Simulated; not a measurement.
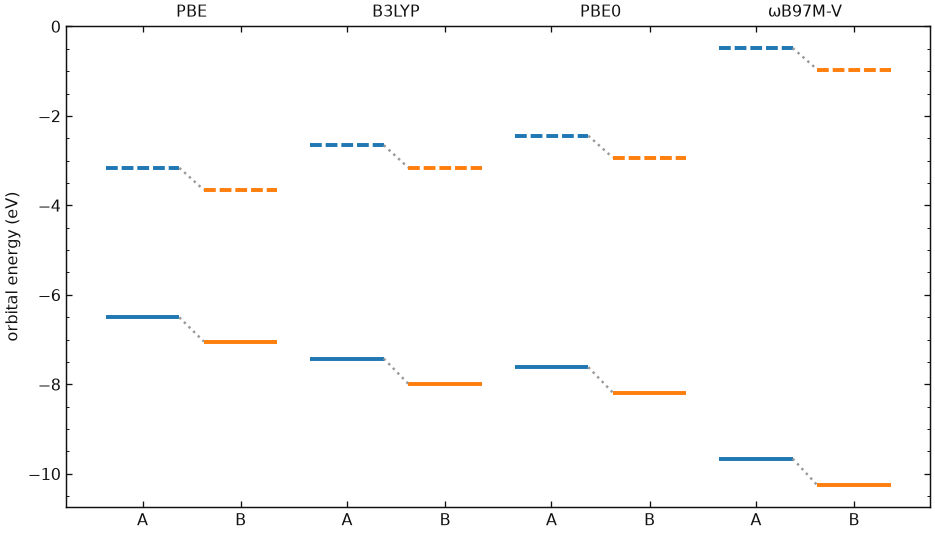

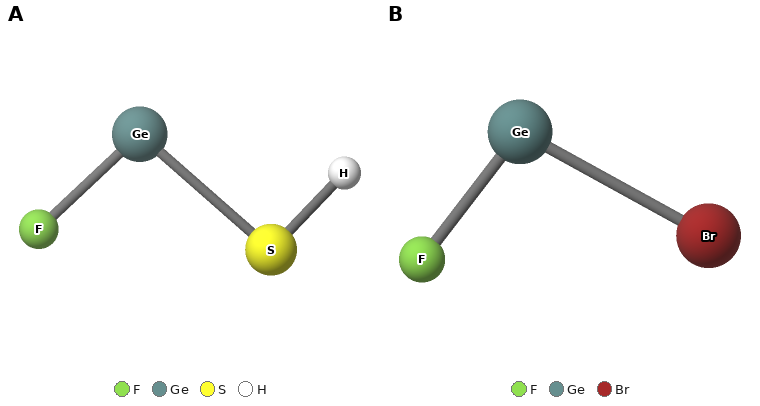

One change: A, GeHSF (SMILES [F][Ge][SH]), becomes B, GeBrF (SMILES [F][Ge][Br]). SH on Ge is replaced by Br. HOMO (solid) and LUMO (dashed) computed in def2-TZVPP at PBE0-D4/def2-TZVP geometries, both minima by their frequencies, gas phase.

**What does the change do to HOMO and LUMO?**

PBE: the HOMO falls by 0.54 eV, the LUMO falls by 0.49 eV, and the separation goes from 3.34 to 3.39 eV. B3LYP: the HOMO falls by 0.56 eV, the LUMO falls by 0.50 eV, and the separation goes from 4.77 to 4.83 eV. PBE0: the HOMO falls by 0.57 eV, the LUMO falls by 0.49 eV, and the separation goes from 5.17 to 5.25 eV. ωB97M-V: the HOMO falls by 0.59 eV, the LUMO falls by 0.48 eV, and the separation goes from 9.18 to 9.29 eV.

**Do the functionals agree on the effect?**

They agree on the direction for both levels; the HOMO shift lies between −0.59 and −0.54 eV and the LUMO shift between −0.50 and −0.48 eV, while the separations themselves differ by up to 5.9 eV between functionals.
